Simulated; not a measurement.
# Single-point calculation of Mg₂ZnS₃

Mg₂ZnS₃ (P31m, 12 atoms in the cell), computed with DFT PBE, scalar-relativistic, plane waves, PAW, no spin polarisation.

The structure was made by a generator, so it may or may not be a known phase.

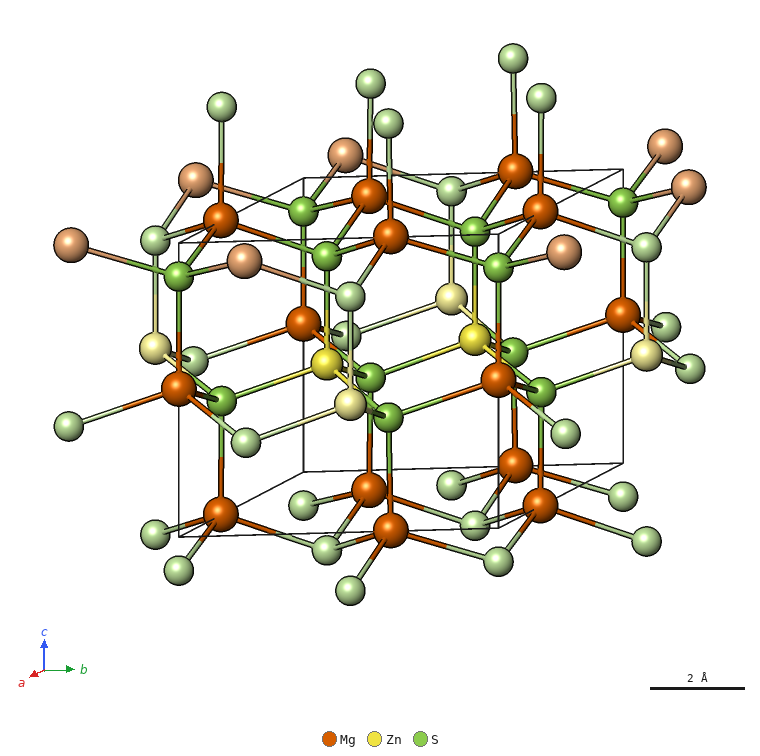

The structure (ball-and-stick view of the cell of the calculation, seen slightly off an axis; neighbours outside the cell are drawn fainter). An atom can appear more than once, as a periodic image. Near neighbours in the periodic cell (some may lie outside the picture): Mg has 4 S at 2.44 to 2.49 Å; Zn has 4 S at 2.36 to 2.39 Å; S has 2 Mg at 2.48 to 2.49 Å and 2 Zn at 2.39 Å; S has 3 Mg at 2.44 Å and 1 Zn at 2.36 Å; S has 4 Mg at 2.44 to 2.46 Å.

Input file
```yaml
crystal:
  lattice:
    - [6.8949670614, -2.89e-08, 0.0]
    - [-3.4474835057, 5.9712166479, 0.0]
    - [0.0, 0.0, 6.449112]
  atoms:
    - { symbol: Mg, position: [0.336801, 0.336801, 0.002782] }
    - { symbol: Mg, position: [0.0, 0.663199, 0.002782] }
    - { symbol: Mg, position: [0.663199, 0.0, 0.002782] }
    - { symbol: Mg, position: [0.0, 0.0, 0.504209] }
    - { symbol: Zn, position: [0.6666666667, 0.3333333333, 0.504659] }
    - { symbol: Zn, position: [0.3333333333, 0.6666666667, 0.504659] }
    - { symbol: S, position: [0.344237, 0.344237, 0.386637] }
    - { symbol: S, position: [0.0, 0.655763, 0.386637] }
    - { symbol: S, position: [0.655763, 0.0, 0.386637] }
    - { symbol: S, position: [0.6666666667, 0.3333333333, 0.871052] }
    - { symbol: S, position: [0.3333333333, 0.6666666667, 0.871052] }
    - { symbol: S, position: [0.0, 0.0, 0.886113] }
basis:
  ecutwfc: 420
kpoints:
  mp_grid: { grid: [6, 6, 4] }
hamiltonian:
  xc: pbe
scf:
  occupations: { method: gaussian, width: 0.02 }
output:
  forces: false
  stress: false
  eigenvalues: true
  eigenstates:
    kpoints:
      - [-0.010417, 0.005208, 0.0]
      - [0.011530362, -0.005765681, 0.0]
      - [-0.032364362, 0.016181681, 0.0]
      - [-0.010417, 0.024214973, 0.0]
      - [-0.010417, -0.013798973, 0.0]
      - [-0.010417, 0.005208, 0.020528161]
      - [-0.010417, 0.005208, -0.020528161]
      - [0.005102128, 0.010888395, 0.0]
      - [-0.025936128, -0.000472395, 0.0]
      - [0.005102128, -0.002551564, 0.014515602]
      - [-0.025936128, 0.012967564, -0.014515602]
      - [-0.010417, 0.018647959, 0.014515602]
      - [-0.010417, -0.008231959, -0.014515602]
      - [0.002254315, 0.009846023, 0.011851939]
      - [-0.023088315, 0.000569977, -0.011851939]
      - [0.0, 0.0, 0.0]
      - [0.021947362, -0.010973681, 0.0]
      - [-0.021947362, 0.010973681, 0.0]
      - [0.0, 0.019006973, 0.0]
      - [0.0, -0.019006973, 0.0]
      - [0.0, 0.0, 0.020528161]
      - [0.0, 0.0, -0.020528161]
      - [0.015519128, 0.005680395, 0.0]
      - [-0.015519128, -0.005680395, 0.0]
      - [0.015519128, -0.007759564, 0.014515602]
      - [-0.015519128, 0.007759564, -0.014515602]
      - [0.0, 0.013439959, 0.014515602]
      - [0.0, -0.013439959, -0.014515602]
      - [0.012671315, 0.004638023, 0.011851939]
      - [-0.012671315, -0.004638023, -0.011851939]
    e_range: [-4.314701, 4.314701]
checkpoint:
  read: start.run
  write: ck
  compress: false
  write_wavefunctions: false
  write_every: 100000
```

Command:
```bash
dft run input.yaml --threads 4 --pin off --max-ram 8192MiB --backend cpu --events-out ev --progress --plain --runs-dir out
```

The program's output
```
Warning: checkpoint.read: basis.xc_grid differs: saved 2, current 1 (points along each axis for each point of the dense box; where the key is left out runs that use forces, runs that use the stress, dielectric runs by a finite field, finite-displacement phonons, runs of phonons.displacement_patterns under a GGA or a meta-GGA, phonons by method: dfpt, dielectric runs by the response, runs on support functions, runs on PAW files under a meta-GGA or a hybrid on one, runs at kind: all_electron or under a hybrid on a GGA, runs under a text's formulas of a gradient, and runs on PAW files that evaluate rPW86 or Becke's exchange or LYP's correlation can take a finer level, which can go by the root key accuracy; a number is taken as typed: the saved number, typed, holds this deck to the state's level, where the deck is accepted there); the SCF iterates at this deck's level from the saved density; a trajectory continued from that state goes on on another energy surface; basis.xc_grid: 2, typed and accepted, keeps it on the saved one
Engine: dft, x86_64-unknown-linux-gnu
Pseudopotentials: kind: paw
Pseudopotential: Mg, paw, valence charge 10, recommended cutoff 420 eV (normal), Mg.paw
Pseudopotential: Zn, paw, valence charge 12, recommended cutoff 420 eV (normal), Zn.paw
Pseudopotential: S, paw, valence charge 6, recommended cutoff 420 eV (normal), S.paw
Functional definition: PBE
  parameter kappa = 0.804
  parameter beta = 0.06672455060314922
  exchange = pbe_x(kappa = kappa, mu = beta*pi^2/3)
  correlation = pbe_c(beta = beta)
Crystal: 12 atoms, lattice volume = 265.519 Å³
Basis set: ecut = 420 eV, 5229 PW (Γ)
Bands: 62, of which v1, the nominal top of the filled ones, is band 50 counted from 1 (49 counted from 0)
Symmetry: 6 space group operations
Space group: P31m (ITA 157), of the structure as read, at distance tolerance 6.4e-5 Å
k-points: 24 of 144 (time reversal used)
Non-local potential: Mg, projectors of the file, l = 0: 3, l = 1: 2, l = 2: 1
Non-local potential: Zn, projectors of the file, l = 0: 2, l = 1: 2, l = 2: 3, l = 3: 1
Non-local potential: S, projectors of the file, l = 0: 2, l = 1: 2, l = 2: 2
PAW form: soft (Blöchl's): semilocal exchange-correlation on the pseudo side does not see the compensation charge
PAW one-centre angular grid: Mg, 110 points (default); XC on 64 Gauss nodes
PAW one-centre angular grid: Zn, 590 points (default); XC on 64 Gauss nodes
PAW one-centre angular grid: S, 110 points (default); XC on 64 Gauss nodes
Initial density: read from a saved state, or passed on in memory by an earlier SCF of this step, an earlier step, the calling program or the single point that the run made first
Initial wavefunctions: pseudopotential atomic-orbital guess
Functional: x = pbe(κ = 0.804, μ = 0.2195149727645171), c = pbe(β = 0.06672455060314922)
iter 1 solved again at ethr=5.17e-8 eV; its pass at ethr=3.10e-3 eV (dr2=5.17e-5 eV) is discarded
SCF iter   1: F=—  HF=-19760.289802 eV  |F-HF|=—  |Δ(HF+E_count)|=         —  Δρ=4.00e-6  dr2=3.50e-8  ethr=5.17e-8  ⟨swp⟩=4.8  Hψ=11395  notcnv=0  defer=1
preconditioner: auto → Resta (q_TF=auto, 2.319 Å⁻¹)  ε∞=4.4  [insulator: Δε(μ)=2.815 eV  Ē_g=10.176 eV  σ=0.020 eV  W_gap=1.00  n_scr=58 (ndim 8)  ℏωp=18.8 eV  f_vac=0.042  D(μ)=0.00/eV (n_scr^D=0)  ε∞_Penn≈4.4]
SCF iter   2: F=-19760.289804 eV  HF=-19760.289804 eV  |F-HF|=2.39e-8  |Δ(HF+E_count)|=   2.09e-6  Δρ=2.32e-6  dr2=1.45e-8  ethr=3.50e-11  ⟨swp⟩=6.8  Hψ=5168  notcnv=0
SCF 1 converged in 2 iterations: F = -19760.289804 eV  dr2 = 1.45e-8
  greatest PAW one-centre occupation: 1.000 electrons in one spin orbital (limit 2), on the Mg atom at site 2 (counted from 0), in its partial waves of l = 0
NSCF: frozen V_eff on 30 k-points
SCF converged after 2 iterations
Free energy (F): -19760.289804 eV
Harris-Foulkes:  -19760.289804 eV  (|F-HF|=2.39e-8)
Internal energy: -19760.289804 eV  (E = F + TS)
E sigma→0 (E₀):  -19760.289804 eV
Fermi energy:    5.211500 eV
--- Per-component energies (eV) ---
  E_band       = -1495.430394
  E_kinetic    = 1210.469874
  E_local      = -11796.258884  (includes V_loc(G=0)·N_el)
  E_nonlocal   = 1781.178362
  E_hartree    = 4515.011235
  E_xc         = -975.623919
  E_vxc        = -781.422560  (∫ρ·V_xc dr)
  E_paw        = -8429.775566  (= ΣΔE_a)
  E_vpaw       = -939.419770  (= ΣTr[D̂ρ^β])
  E_aug_tail   = -0.000727  (compensation charges beyond the density's cutoff)
  E_ewald      = -6065.290179
  E_smearing   = -0.000000  (= −TS)
  E_closure    = -0.000000  (closes the sum)
  Σ components = -19760.289804   (vs F -19760.289804, Δ=0.00e0)
--- Band table (eV; the first three rows and the last of 24) ---
  k-point 0: bands = ["-70.4690", "-70.2623", "-70.2622", "-70.2622", "-37.2270", "-37.2227", "-37.2227", "-37.0190", "-37.0189", "-37.0185", "-37.0185", "-37.0177", "-37.0177", "-37.0175", "-37.0167", "-37.0167", "-8.0489", "-7.2626", "-7.1917", "-7.1917", "-7.0948", "-6.9834", "-1.7088", "-1.7088", "-1.5399", "-1.5307", "-1.5032", "-1.5032", "-1.4684", "-1.4684", "-1.3422", "-1.3422", "-0.0569", "0.0069", "1.0277", "1.0277", "1.0901", "1.3825", "1.3825", "2.1332", "2.2227", "2.2585", "2.2585", "2.3592", "2.3592", "3.1793", "3.1793", "3.8021", "3.8021", "3.8041", "6.6189", "8.0868", "8.4938", "8.4938", "9.9905", "10.3674", "10.8324", "10.8324", "11.1111", "11.1111", "11.1828", "11.1828"]
  k-point 1: bands = ["-70.4690", "-70.2623", "-70.2622", "-70.2622", "-37.2270", "-37.2227", "-37.2227", "-37.0190", "-37.0189", "-37.0185", "-37.0185", "-37.0177", "-37.0177", "-37.0175", "-37.0167", "-37.0167", "-7.9597", "-7.3820", "-7.1888", "-7.1888", "-7.0881", "-6.9783", "-1.7104", "-1.7104", "-1.6046", "-1.5485", "-1.5075", "-1.5075", "-1.4733", "-1.4733", "-1.3377", "-1.3377", "-0.2124", "0.2769", "0.9190", "1.0588", "1.0588", "1.2000", "1.2000", "2.0926", "2.0926", "2.5877", "2.6108", "2.7335", "2.7335", "3.0902", "3.2383", "3.2383", "3.7379", "3.7379", "7.2423", "8.3234", "8.9948", "8.9948", "9.2254", "9.7741", "10.1166", "10.1166", "10.8037", "10.8037", "10.9374", "11.0614"]
  k-point 2: bands = ["-70.4690", "-70.2623", "-70.2622", "-70.2622", "-37.2270", "-37.2227", "-37.2227", "-37.0190", "-37.0189", "-37.0185", "-37.0185", "-37.0177", "-37.0177", "-37.0175", "-37.0167", "-37.0167", "-7.8034", "-7.5675", "-7.1859", "-7.1859", "-7.0814", "-6.9736", "-1.7120", "-1.7120", "-1.6618", "-1.5583", "-1.5117", "-1.5117", "-1.4780", "-1.4780", "-1.3335", "-1.3335", "-0.3823", "0.4220", "0.8907", "0.8907", "1.3498", "1.4385", "1.4385", "1.7608", "1.7608", "1.9994", "3.0360", "3.0719", "3.0719", "3.0916", "3.3171", "3.3171", "3.6540", "3.6540", "7.6981", "8.5093", "8.6971", "9.2319", "9.4947", "9.4947", "9.8942", "9.8942", "10.4655", "10.4655", "10.6778", "10.9358"]
  k-point 23: bands = ["-70.4690", "-70.2622", "-70.2622", "-70.2622", "-37.2270", "-37.2227", "-37.2227", "-37.0189", "-37.0188", "-37.0188", "-37.0181", "-37.0181", "-37.0176", "-37.0172", "-37.0169", "-37.0169", "-7.5469", "-7.5469", "-7.4095", "-7.1529", "-7.1529", "-7.0543", "-1.6777", "-1.6572", "-1.6572", "-1.5958", "-1.5462", "-1.5462", "-1.4724", "-1.4724", "-1.4421", "-1.4114", "0.2126", "0.2126", "0.9478", "1.0901", "1.0901", "1.3531", "1.8603", "1.8603", "1.9511", "2.6173", "2.6601", "2.6601", "3.1771", "3.2249", "3.2249", "3.2715", "3.2715", "3.3214", "7.7241", "7.7241", "8.3019", "8.9055", "8.9055", "9.1256", "10.1166", "10.1166", "10.3599", "10.5045", "10.5045", "10.6712"]
```

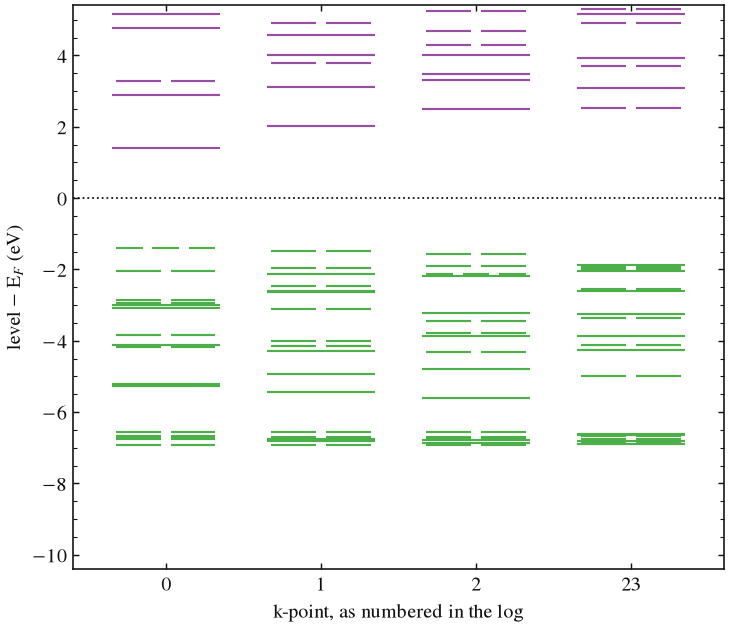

Kohn–Sham levels near the Fermi level (dotted) at the few k-points that the log prints; levels within 0.02 eV of each other stand side by side. Among these points the highest filled and lowest empty levels are 2.81 eV apart, which is the gap on the mesh.

Results in brief

- outcome: converged
- space group (tolerance 0.01 Å): P31m (157)
- electrons treated: 100
- free energy: −19760.2898 eV
- Fermi energy: 5.212 eV
- gap on the k-point mesh: 2.81 eV
- hardware: 4 threads of Intel Xeon (Granite Rapids), 32 GiB of memory available, shared host
- wall time: 8 s (CPU time 31 s)
- peak memory: 0.89 GiB
